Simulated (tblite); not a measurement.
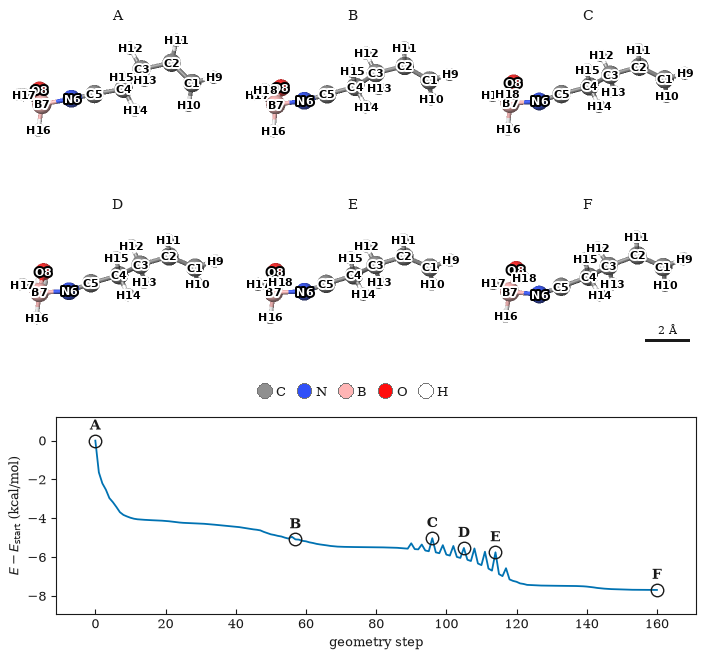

Frames of a relaxation of C5H10BNO, marked on the history of the run. The picture is a ball-and-stick view, seen from a free direction.

The calculation used tblite, GFN2-xTB geometry optimisation, gas phase. 

**Describe the path.**

H18 moves most after the best rigid fit: 1.58 Å. Largest moves by element: H 1.58 Å, O 0.64 Å, C 0.49 Å, N 0.42 Å, B 0.12 Å. Near-neighbour distances that change, for instance: N6–B7 1.491 → 1.594 Å, B7–O8 1.473 → 1.428 Å, C4–C5 1.465 → 1.433 Å, O8–H18 0.985 → 0.955 Å. Among the angles between lasting bonds that change: C5–N6–B7 179.5° → 156.3°, N6–B7–H17 109.2° → 101.0°, O8–B7–H16 110.2° → 117.5°. Groups turn about B7–O8 by about 90°, C2–C3 by about 50°. Over 160 geometry steps the energy falls by 7.69 kcal/mol. From step 0 to 57: H10 moves most (0.76 Å), energy −5.08 kcal/mol. From step 57 to 96: H18 moves most (0.41 Å), energy +0.06 kcal/mol. From step 96 to 105: H18 moves most (0.18 Å), energy −0.50 kcal/mol. From step 105 to 114: H18 moves most (0.18 Å), energy −0.22 kcal/mol. From step 114 to 160: H18 moves most (0.45 Å), energy −1.94 kcal/mol.

```tsv
step	E − E(0), kcal/mol
0	0.00
1	-1.63
2	-2.20
3	-2.52
4	-2.96
5	-3.17
6	-3.42
7	-3.68
8	-3.82
9	-3.90
10	-3.97
18	-4.11
26	-4.24
34	-4.33
42	-4.48
49	-4.76
57	-5.08
65	-5.37
73	-5.48
81	-5.49
89	-5.56
97	-5.75
105	-5.53
113	-6.69
121	-7.35
128	-7.46
136	-7.48
144	-7.60
152	-7.67
160	-7.69
```

Timing: the GFN2-xTB geometry optimisation behind this (18 atoms in its input) took 3.5 s on one thread of Intel Xeon at 2.5 GHz, with a peak memory of 0.18 GiB. The host was shared with other jobs, which can slow a run.
